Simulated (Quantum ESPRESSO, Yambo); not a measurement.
# A GW run on HfS2 (1T monolayer) in Yambo, with inputs changed

What do changed inputs do to GW on HfS2 (1T monolayer)?

Main program and level: Yambo 5.3.0; PBE and many-body steps on it, plane waves.

## Step 1: Starting point

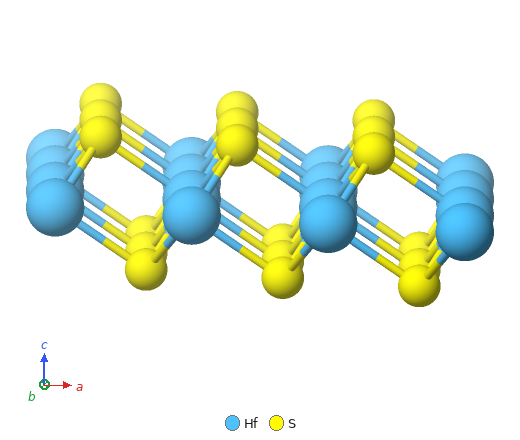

The starting structure, seen nearly edge on (hafnium blue, sulfur yellow). 3×3×1 cells are drawn. Some periodic images of atoms are drawn too.

The cell holds 3 atoms: 1 Hf and 2 S. Cell: a = 3.650 Å, b = 3.650 Å, c = 16.000 Å, α = 90.0°, β = 90.0°, γ = 120.0°. Vacuum lies along c.

Structure file:

```xyz
3
Lattice="3.6503 0.0000 0.0000 -1.8252 3.1613 0.0000 0.0000 0.0000 16.0000" Properties=species:S:1:pos:R:3
Hf    0.0000    0.0000    8.0000
S     0.0000    2.1075    9.4452
S     1.8252    1.0538    6.5548
```

The structure was relaxed with PBE. The runs that relaxed it are not among those shown. Spin-orbit coupling is left out unless a step names it.

## Step 2: Base

This step: Yambo 5.3.0; G0W0 on PBE, plane waves, norm-conserving pseudopotentials.

Now the one-shot GW correction: screening in the RPA, then the self-energy of the levels asked for.

gw2.in reads:

```
HF_and_locXC
gw0
dyson
ppa
em1d
rim_cut
rim_w
RandQpts= 3000000
RandGvec= 100 RL
CUTGeo= "slab z"
RandGvecW= 9 RL
EXXRLvcs= 50 Ry
VXCRLvcs= 200 Ry
Chimod= "HARTREE"
% BndsRnXp
 1 | 126 |
%
NGsBlkXp= 9.5 Ry
% LongDrXp
 1 | 1 | 0 |
%
% GbndRnge
 1 | 126 |
%
DysSolver= "n"
ExtendOut
PPAPntXp= 27.21138 eV
% QPkrange
 1 | 1 | 11 | 14 |
 4 | 4 | 11 | 14 |
%
```

On the command line:

```
$ OMP_NUM_THREADS=1 mpirun -n 8 yambo -F gw2.in -J gw2 -C gw2 > gw2.log
```

What it wrote:

```text
 Yambo, version 5.3.0

 [02] CORE Variables Setup
 =========================

  [... cell, symmetries and grids as in the set-up ...]

  [02.05] Energies & Occupations
  ==============================

  [X] === General ===
  [X] Electronic Temperature                        :  0.000000  0.000000 [eV K]
  [X] Bosonic    Temperature                        :  0.000000  0.000000 [eV K]
  [X] Finite Temperature mode                       : no
  [X] El. density                                   :  0.12999E+24 [cm-3]
  [X] Fermi Level                                   : -1.496263 [eV]

  [X] === Gaps and Widths ===
  [X] Conduction Band Min                           :  1.332887 [eV]
  [X] Valence Band Max                              :  0.000000 [eV]
  [X] Filled Bands                                  :  12
  [X] Empty Bands                                   :   13  257
  [X] Direct Gap                                    :  2.101184 [eV]
  [X] Direct Gap localized at k                     :  1
  [X] Indirect Gap                                  :  1.332887 [eV]
  [X] Indirect Gap between kpts                     :   1   4
  [X] Last valence band width                       :  1.727569 [eV]
  [X] 1st conduction band width                     :  1.477393 [eV]

 [03] Transferred momenta grid and indexing
 ==========================================

 IBZ Q-points                                      :   7
 BZ  Q-points                                      :   36

 K/Q-points units:
 rlu = crystal or reduced units; cc = cartesian coordinates; iku = interal k-units

 Q [1]          [rlu]:  0.000000  0.000000  0.000000
 Q [2]          [rlu]:  0.35671E-17  0.16667       0.0000
 Q [3]          [rlu]:  0.71342E-17  0.33333       0.0000
 Q [4]          [rlu]: -0.10701E-16 -0.50000       0.0000
 Q [5]          [rlu]:  0.166667  0.166667  0.000000
 Q [6]          [rlu]:  0.166667  0.333333  0.000000
 Q [7]          [rlu]:  0.333333  0.333333  0.000000

 [04] Coloumb potential Random Integration (RIM)
 ===============================================

 Performing RIM of v_slab

  [04.01] RIM initialization
  ==========================

  * Diagonal components only detected *

  8 x (sBL volume)        :  0.044240 [a.u.]
  sBZ random points       :  3000000
  Points outside the sBZ  :  24000829
  RL volume               :  0.199080 [a.u.]
  Integrated volume       :  0.199073 [a.u.]

  [04.02] RIM integrals
  =====================

  Gamma point sphere radius             :  0.041160 [a.u.]
  Points outside the sphere             :  2398884
  [Int_sBZ(q=0) 1/q^2]*(Vol_sBZ)^(-1/3) =:  7.559470
                                 should be <:  7.795600

  Summary of Coulomb integrals for non-metallic bands |Q|[au] RIM/Bare

  Q [1] 0.100000E-4 0.969710 * Q [2] 0.175294 1.032712
  Q [5] 0.303618 1.033713 * Q [3] 0.350588 1.028971
  Q [6] 0.463784 1.019050 * Q [4] 0.525882 1.015266
  Q [7] 0.607236 1.011534
  Non-periodic chartesian directions : none
  Optical renormalization            :  30.23562 [au]
  Polarizability dimension           : length

 [05] Coloumb potential CutOffslab
 =================================

 Cut directionsZ
 Slab Cutoff:Z
 Symmetry test passed : yes

 [06] Dipoles
 ============

  [06.01] Setup: observables and procedures
  =========================================

  [WARNING] [x,Vnl] slows the Dipoles computation. To neglect it rename the ns.kb_pp file

 [07] Dynamic Dielectric Matrix (PPA)
 ====================================

 [SLK-Inversion]  Pools        :  2
 [SLK-Inversion]  BLACS grid   :  2  2

 [WR./gw2//ndb.pp]---------------------------------------------------------------
  Brillouin Zone Q/K grids (IBZ/BZ)                :    7   36    7   36
  RL vectors                                       :   9439 [WF]
  Coulomb cutoff potential                         : slab z
  Electronic Temperature                           :  0.000000 [K]
  Bosonic    Temperature                           :  0.000000 [K]
[...]
X poles                                          :  100.0000 [o/o]
  RL vectors in the sum                            :   9439
  [r,Vnl] included                                 : yes
  Field direction                                  :  0.707107E-5  0.707107E-5   0.00000
  BZ energy Double Grid                            : no
  BZ energy DbGd points                            : 0
  BZ Q point size factor                           : -1.000000
  X Optical Averaged directions                    : none

 [08] Local Exchange-Correlation + Non-Local Fock
 ================================================

 [VXC] Plane waves :   59441
 [EXS] Plane waves :   7467

 QP @ state[ 1 ] K range:  1  1
 QP @ state[ 1 ] b range:  11  14
 QP @ state[ 2 ] K range:   4   4
 QP @ state[ 2 ] b range:  11  14

 [xc] Functional : Perdew, Burke & Ernzerhof(X)+Perdew, Burke & Ernzerhof(C)
 [xc] LIBXC used to calculate xc functional
  PP Number of Atomic Species                      :  2
  NLCC RL compoments                               :   59441
  PP Number of Atomic Species                      :  2
  NLCC RL compoments                               :   59441

 [xc] E_xc :  -10.51401 [Ha]
      E_xc :  -21.02801 [Ry]

  Local XC kind (lXC) : Perdew, Burke & Ernzerhof(X)+Perdew, Burke & Ernzerhof(C)
  Non-Local XC kind (nlXC) : Hartree-Fock

  Corrections @ K [1] :  [eV]
 <11|nlXC|11> = -16.01722 -0.73214E-17 <11|lXC|11> = -13.59105  0.000000
 <12|nlXC|12> = -16.01722 -0.73292E-17 <12|lXC|12> = -13.59105  0.000000
 <13|nlXC|13> = -7.920580  0.79912E-18 <13|lXC|13> = -13.30905  0.000000
 <14|nlXC|14> = -7.920568  0.69955E-18 <14|lXC|14> = -13.30905  0.000000

  Corrections @ K [4] :  [eV]
 <11|nlXC|11> = -15.81044 -0.70684E-17 <11|lXC|11> = -12.60746  0.94408E-16
 <12|nlXC|12> = -16.18597 -0.10485E-16 <12|lXC|12> = -13.17999  0.000000
 <13|nlXC|13> = -7.897367 -0.25532E-17 <13|lXC|13> = -12.36547  0.23602E-16
 <14|nlXC|14> = -7.929103 -0.15080E-17 <14|lXC|14> = -14.59207  0.18882E-15

 [09] Dyson equation: Newton solver
 ==================================

  [09.01] RIM-W interpolation
  ===========================

  [WARNING] RIM-W works only for 2D semiconductors with slab cutoff
  Found compatible q grid: 2D
  q_min[ 1 ]:  0.16667      0.26701E-11   0.0000     [rlu]
   0.166667  0.083333  0.000000 [iku]
  q_min[ 2 ]:  0.35671E-17  0.16667       0.0000     [rlu]
   0.52721E-11  0.16667       0.0000     [iku]
  G-vectors :   9
  G-vectors loaded:   63
  Number of interpolated frequencies:  2

  Evaluating coefficients q = 0
  Evaluating coefficients q = 0

  [09.02] RIM-W integrals
  =======================

  8 x (sBL volume)        :  0.044240 [a.u.]
  sBZ random points       :  3000000
  Points outside the sBZ  :  24000829
  RL volume               :  0.199080 [a.u.]
  Integrated volume       :  0.199073 [a.u.]

  [09.03] RIM integrals
  =====================

  Comparison between head Wc = W - v averages: < Wc > [au] RIM-W/RIM

   < -Wc [Q = 1] > 0.316629E-1 0.367615E-4 * < -Wc [Q = 2] > 0.004667 0.004481
   < -Wc [Q = 3] > 0.840602E-3 0.823819E-3 * < -Wc [Q = 4] > 0.288636E-3 0.285666E-3
   < -Wc [Q = 5] > 0.001223 0.001193 * < -Wc [Q = 6] > 0.405149E-3 0.400464E-3
   < -Wc [Q = 7] > 0.195718E-3 0.194378E-3

  Comparison between head Wc = W - v averages: < Wc > [au] RIM-W/RIM

   < -Wc [G = 1,G`=0] > 0.316629E-1 0.367615E-4 * < -Wc [G = 2,G`=0] >-0.002128 0.000000
   < -Wc [G = 3,G`=0] >-0.002128 0.000000 * < -Wc [G = 4,G`=0] > 0.507437E-4  0.00000
   < -Wc [G = 5,G`=0] > 0.507637E-4  0.00000 * < -Wc [G = 6,G`=0] > 0.114472E-3  0.00000
   < -Wc [G = 7,G`=0] > 0.114437E-3  0.00000 * < -Wc [G = 8,G`=0] >-0.331040E-4  0.00000
   < -Wc [G = 9,G`=0] >-0.330978E-4  0.00000

 [10] G0W0 (W PPA)
 =================

 [  GW  ] Bands range     :    1  126
 [GW/PPA] G damping       :  0.100000 [eV]

 QP @ state[ 1 ] K range:  1  1
 QP @ state[ 1 ] b range:  11  14
 QP @ state[ 2 ] K range:   4   4
 QP @ state[ 2 ] b range:  11  14

  Sc/G bands                                       :    1  126
  Sc/G damping                                     :  0.100000 ev
  Sc bands terminator                              : no
  Sx RL components                                 :   7467

  QP @ state[ 1 ] K range                          :  1  1
  QP @ state[ 1 ] b range                          :  11  14
  QP @ state[ 2 ] K range                          :   4   4
  QP @ state[ 2 ] b range                          :  11  14
  GF energies kind                                 : Perdew, Burke & Ernzerhof(X)+Perdew, Burke & Ernzerhof(C)
  GF WF`s kind                                     : Perdew, Burke & Ernzerhof(X)+Perdew, Burke & Ernzerhof(C)
  Xs energies kind                                 : Perdew, Burke & Ernzerhof(X)+Perdew, Burke & Ernzerhof(C)
  Xs WF`s kind                                     : Perdew, Burke & Ernzerhof(X)+Perdew, Burke & Ernzerhof(C)

 [14] Game Over & Game summary
```

The job ended after 4.2 min (8 MPI ranks of Intel Xeon Platinum 8488C (Sapphire Rapids), shared host; peak memory 4.1 GiB).

Numbers from this step:

```yaml
g0w0_gap_on_the_points_computed: 2.977 eV
starting_gap_on_the_mesh: 1.333 eV
k_of_the_valence_top: 0, 0, 0
k_of_the_conduction_bottom: 0, -0.5, 0
least_direct_g0w0_gap_on_the_computed_points: 3.992 eV
z_at_the_valence_top: 0.7572
z_at_the_conduction_bottom: 0.7725
```

The gap on the mesh goes from 1.33 eV to 2.98 eV, a correction of +1.64 eV.

## Step 3: Field direction

gw6.in, as its differences from gw2.in of step 2:

```diff
@@ -19,3 +19,3 @@
 % LongDrXp
- 1 | 1 | 0 |
+ 1 | 0 | 0 |
 %
```

On the command line:

```
$ OMP_NUM_THREADS=1 mpirun -n 8 yambo -F gw6.in -J gw6 -C gw6 > gw6.log
```

What it wrote:

```text
 Yambo, version 5.3.0

 [02] CORE Variables Setup
 =========================

  [... cell, symmetries and grids as in the set-up ...]

  [02.05] Energies & Occupations
  ==============================

  [X] === General ===
  [X] Electronic Temperature                        :  0.000000  0.000000 [eV K]
  [X] Bosonic    Temperature                        :  0.000000  0.000000 [eV K]
  [X] Finite Temperature mode                       : no
  [X] El. density                                   :  0.12999E+24 [cm-3]
  [X] Fermi Level                                   : -1.496263 [eV]

  [X] === Gaps and Widths ===
  [X] Conduction Band Min                           :  1.332887 [eV]
  [X] Valence Band Max                              :  0.000000 [eV]
  [X] Filled Bands                                  :  12
  [X] Empty Bands                                   :   13  257
  [X] Direct Gap                                    :  2.101184 [eV]
  [X] Direct Gap localized at k                     :  1
  [X] Indirect Gap                                  :  1.332887 [eV]
  [X] Indirect Gap between kpts                     :   1   4
  [X] Last valence band width                       :  1.727569 [eV]
  [X] 1st conduction band width                     :  1.477393 [eV]

 [03] Transferred momenta grid and indexing
 ==========================================

 IBZ Q-points                                      :   7
 BZ  Q-points                                      :   36

 K/Q-points units:
 rlu = crystal or reduced units; cc = cartesian coordinates; iku = interal k-units

 Q [1]          [rlu]:  0.000000  0.000000  0.000000
 Q [2]          [rlu]:  0.35671E-17  0.16667       0.0000
 Q [3]          [rlu]:  0.71342E-17  0.33333       0.0000
[...]
RL volume               :  0.199080 [a.u.]
  Integrated volume       :  0.199073 [a.u.]

  [09.03] RIM integrals
  =====================

  Comparison between head Wc = W - v averages: < Wc > [au] RIM-W/RIM

   < -Wc [Q = 1] > 0.316629E-1 0.367615E-4 * < -Wc [Q = 2] > 0.004667 0.004481
   < -Wc [Q = 3] > 0.840602E-3 0.823819E-3 * < -Wc [Q = 4] > 0.288636E-3 0.285666E-3
   < -Wc [Q = 5] > 0.001223 0.001193 * < -Wc [Q = 6] > 0.405149E-3 0.400464E-3
   < -Wc [Q = 7] > 0.195718E-3 0.194378E-3

  Comparison between head Wc = W - v averages: < Wc > [au] RIM-W/RIM

   < -Wc [G = 1,G`=0] > 0.316629E-1 0.367615E-4 * < -Wc [G = 2,G`=0] >-0.002128 0.000000
   < -Wc [G = 3,G`=0] >-0.002128 0.000000 * < -Wc [G = 4,G`=0] > 0.507437E-4  0.00000
   < -Wc [G = 5,G`=0] > 0.507637E-4  0.00000 * < -Wc [G = 6,G`=0] > 0.114472E-3  0.00000
   < -Wc [G = 7,G`=0] > 0.114437E-3  0.00000 * < -Wc [G = 8,G`=0] >-0.331040E-4  0.00000
   < -Wc [G = 9,G`=0] >-0.330978E-4  0.00000

 [10] G0W0 (W PPA)
 =================

 [  GW  ] Bands range     :    1  126
 [GW/PPA] G damping       :  0.100000 [eV]

 QP @ state[ 1 ] K range:  1  1
 QP @ state[ 1 ] b range:  11  14
 QP @ state[ 2 ] K range:   4   4
 QP @ state[ 2 ] b range:  11  14

  Sc/G bands                                       :    1  126
  Sc/G damping                                     :  0.100000 ev
  Sc bands terminator                              : no
  Sx RL components                                 :   7467

  QP @ state[ 1 ] K range                          :  1  1
  QP @ state[ 1 ] b range                          :  11  14
  QP @ state[ 2 ] K range                          :   4   4
  QP @ state[ 2 ] b range                          :  11  14
  GF energies kind                                 : Perdew, Burke & Ernzerhof(X)+Perdew, Burke & Ernzerhof(C)
  GF WF`s kind                                     : Perdew, Burke & Ernzerhof(X)+Perdew, Burke & Ernzerhof(C)
  Xs energies kind                                 : Perdew, Burke & Ernzerhof(X)+Perdew, Burke & Ernzerhof(C)
  Xs WF`s kind                                     : Perdew, Burke & Ernzerhof(X)+Perdew, Burke & Ernzerhof(C)

 [14] Game Over & Game summary
```

Elapsed: 4.4 min, on 8 MPI ranks; peak memory 4.1 GiB; 35 min of CPU time.

This step gave:

```
G0W0 gap on the points computed              : 2.977 eV
starting gap on the mesh                     : 1.333 eV
k of the valence top                         : 0, 0, 0
k of the conduction bottom                   : 0, -0.5, 0
least direct G0W0 gap on the computed points : 3.992 eV
Z at the valence top                         : 0.7572
Z at the conduction bottom                   : 0.7725
```

Against G0W0 in Yambo (6×6×1 mesh, 126 bands, screening to 129.3 eV, Godby-Needs plasmon pole), the gap moves by +0.000 eV.

(Part 1 of 2 ends here.)

[Paths, hosts, dates, memory and timing lines, banners, echoed tables and standing remarks are left out of the program output.]

[Logs are printed without paths, hosts, clocks, repeated set-up lines and the standing remarks that a program may print on its own settings, such as how far it seeks lower states.]

[Runs of the session that timed out or met a known fault of the program may be left out.]

[Hosts, paths, dates, database ids (printed as entryN), source tags and the programs' standing remarks are cut or masked in the printed files.]

[This study's Quantum ESPRESSO runs used version 7.5.]
